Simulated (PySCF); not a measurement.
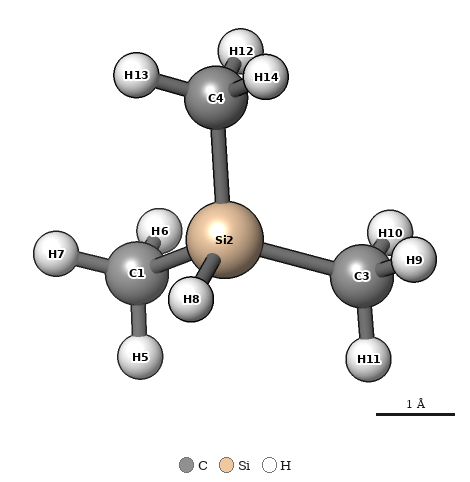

Figure 1. The structure (ball-and-stick view, seen at a tilt; atoms are numbered from 1 in the order of the input).

**C3H10Si: one change and its effect**

System: C3H10Si (trimethylsilane).
Method of run A: TDDFT PBE0/6-31G*, vertical, gas phase, core orbitals frozen in the response (PySCF 2.14.0).

The geometry comes from this level: PBE0-D3(BJ)/def2-SVP. Text and figures count atoms from 1; the logs count them from 0 in places.

### Input, run A
```
{"job": {"kind": "uv", "xc": "PBE0", "basis": "6-31G*"}, "charge": 0, "multiplicity": 1}
C      0.116510     1.708884    -0.496498
Si    -0.086484     0.108327     0.472900
C     -1.551087    -0.873064    -0.187302
C      1.486631    -0.919839     0.364419
H     -0.790416     2.330380    -0.432638
H      0.308295     1.499925    -1.561277
H      0.960210     2.302923    -0.111669
H     -0.343244     0.445690     1.913121
H     -1.704583    -1.795945     0.393837
H     -1.388321    -1.159579    -1.238754
H     -2.480610    -0.284673    -0.137517
H      1.705983    -1.191750    -0.680581
H      2.352651    -0.364270     0.756935
H      1.393674    -1.851759     0.943934
```

The first line tells a small driver script what to run in PySCF; the rest is the geometry in Å.

Launched with:
```bash
OMP_NUM_THREADS=1 python <driver script> task.json out
```

Hardware: 1 CPU thread, shared host.

### Output (run A)
```
coarse grid: 11088 points
cycle   1  E = -409.5388975140  dE = -7.961e-02  |g| = 4.955e-01  |ddm| = 2.909e+00
cycle   2  E = -409.5278654583  dE =  1.103e-02  |g| = 5.285e-01  |ddm| = 8.920e-01
cycle   3  E = -409.6032912303  dE = -7.543e-02  |g| = 1.520e-02  |ddm| = 4.728e-01
cycle   4  E = -409.6033677473  dE = -7.652e-05  |g| = 5.510e-03  |ddm| = 3.112e-02
cycle   5  E = -409.6033783276  dE = -1.058e-05  |g| = 4.840e-04  |ddm| = 8.123e-03
cycle   6  E = -409.6033784033  dE = -7.567e-08  |g| = 8.805e-05  |ddm| = 7.426e-04
final grid: 99272 points
cycle   7  E = -409.5588603270  dE = -1.117e-05  |g| = 7.414e-03  |ddm| = 1.385e-02
cycle   8  E = -409.5588569549  dE =  3.372e-06  |g| = 8.320e-03  |ddm| = 1.321e-02
cycle   9  E = -409.5588750906  dE = -1.814e-05  |g| = 1.283e-04  |ddm| = 6.850e-03
cycle  10  E = -409.5588750952  dE = -4.562e-09  |g| = 4.844e-05  |ddm| = 2.272e-04
cycle  11  E = -409.5588750959  dE = -7.396e-10  |g| = 5.852e-06  |ddm| = 6.404e-05
converged SCF energy = -409.5588750959

Static polarisability (au): isotropic 53.725, principal 49.900 55.626 55.650

Singlet excitations
state   eV       nm        f      main configurations
  1   9.2498    134.0   0.00000   H-1->L 0.38, H->L+1 0.36, H->L 0.13
  2   9.3742    132.3   0.00848   H-2->L 0.47, H->L 0.21, H-1->L+1 0.19
  3   9.3787    132.2   0.00930   H-2->L+1 0.46, H->L+1 0.21, H-1->L 0.19
  4   9.4789    130.8   0.02974   H->L 0.35, H-1->L+1 0.34, H->L+1 0.12
  5   9.5095    130.4   0.01972   H->L+2 0.71, H-1->L+2 0.10
  6   9.5130    130.3   0.02174   H-1->L+2 0.72, H->L+2 0.11
  7   9.5826    129.4   0.21622   H-2->L 0.48, H-1->L+1 0.16, H->L 0.14
  8   9.5838    129.4   0.21839   H-2->L+1 0.48, H->L+1 0.14, H-1->L 0.13
  9   9.7826    126.7   0.00020   H-2->L+2 0.94
 10  10.5629    117.4   0.01635   H->L+3 0.55, H-1->L+3 0.38

Triplet excitations (Tamm-Dancoff, eV): 8.6885 8.7270 8.7298 8.9744
```

The input of run B differs as follows (lines with − go, lines with + come):
```diff
-"basis": "6-31G*"
+"basis": "aug-cc-pVDZ"
```

What does this change do to the results?

The total energy of run B is 19.0 kcal/mol lower, which measures the change of settings and not a stability. The HOMO goes from −8.36 to −8.52 eV. The LUMO goes from 2.40 to −0.11 eV. The dipole moment goes from 0.64 to 0.57 D. The lowest excitation goes from 9.25 to 7.43 eV. The strongest computed line goes from 9.58 to 7.43 eV (the strongest in each run, whichever transition that is). Diffuse functions give room to the loosely bound empty orbitals, which lowers the LUMO. The SCF takes 12 iterations against 11. The basis functions go from 80 to 186.

### Output (run B)
```
coarse grid: 11088 points
cycle   1  E = -409.5190329759  dE = -5.233e-02  |g| = 4.818e-01  |ddm| = 7.921e+00
cycle   2  E = -409.5039075796  dE =  1.513e-02  |g| = 5.302e-01  |ddm| = 1.852e+00
cycle   3  E = -409.5804484196  dE = -7.654e-02  |g| = 2.013e-02  |ddm| = 9.779e-01
cycle   4  E = -409.5805736771  dE = -1.253e-04  |g| = 8.421e-03  |ddm| = 8.960e-02
cycle   5  E = -409.5805972054  dE = -2.353e-05  |g| = 8.415e-04  |ddm| = 2.290e-02
cycle   6  E = -409.5805974647  dE = -2.593e-07  |g| = 2.048e-04  |ddm| = 3.600e-03
final grid: 99272 points
cycle   7  E = -409.5892140573  dE = -1.711e-05  |g| = 7.582e-03  |ddm| = 1.398e-01
cycle   8  E = -409.5892094777  dE =  4.580e-06  |g| = 8.658e-03  |ddm| = 3.207e-02
cycle   9  E = -409.5892292730  dE = -1.980e-05  |g| = 1.607e-04  |ddm| = 1.611e-02
cycle  10  E = -409.5892292808  dE = -7.817e-09  |g| = 6.579e-05  |ddm| = 6.945e-04
cycle  11  E = -409.5892292823  dE = -1.454e-09  |g| = 7.075e-06  |ddm| = 1.795e-04
cycle  12  E = -409.5892292823  dE = -1.580e-11  |g| = 2.374e-06  |ddm| = 3.334e-05
converged SCF energy = -409.5892292823

Static polarisability (au): isotropic 67.667, principal 61.944 70.514 70.541

Singlet excitations
state   eV       nm        f      main configurations
  1   7.4251    167.0   0.06599   H->L 0.95
  2   7.4267    166.9   0.06627   H-1->L 0.95
  3   7.6042    163.0   0.00063   H-2->L 0.97
  4   7.9868    155.2   0.01267   H->L+1 0.69, H->L+2 0.15, H-1->L+2 0.10
  5   7.9875    155.2   0.01082   H->L+2 0.44, H-1->L+1 0.40
  6   7.9892    155.2   0.01771   H-1->L+2 0.59, H-1->L+1 0.26
  7   8.0107    154.8   0.00000   H-1->L+1 0.30, H->L+2 0.28, H-1->L+2 0.21
  8   8.0839    153.4   0.03900   H-2->L+1 0.88
  9   8.0845    153.4   0.03826   H-2->L+2 0.89
 10   8.1858    151.5   0.00006   H->L+3 0.94

Triplet excitations (Tamm-Dancoff, eV): 7.2911 7.2924 7.4394 7.7609
```

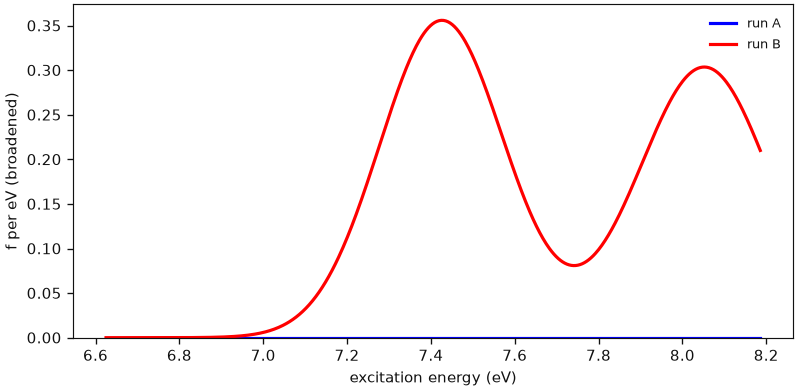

Figure 2. Absorption of the two runs from their computed states, each broadened by a Gaussian of 0.35 eV full width; the range ends where the shorter list of states ends.

### The two runs side by side

| quantity | run A | run B |
| --- | --- | --- |
| outcome | converged | converged |
| total energy (hartree) | −409.558875 | −409.589229 |
| HOMO (eV) | −8.36 | −8.52 |
| LUMO (eV) | 2.40 | −0.11 |
| dipole moment (D) | 0.64 | 0.57 |
| lowest excitation (eV) | 9.25 | 7.43 |
| SCF iterations | 11 | 12 |
| strongest computed line (eV) | 9.58 | 7.43 |
| basis functions | 80 | 186 |
| wall time (shared host) | 4.4 s | 13 s |

Hardware used for the timed runs behind this: one thread of Intel Xeon 6975P-C. The machines were shared with other jobs.
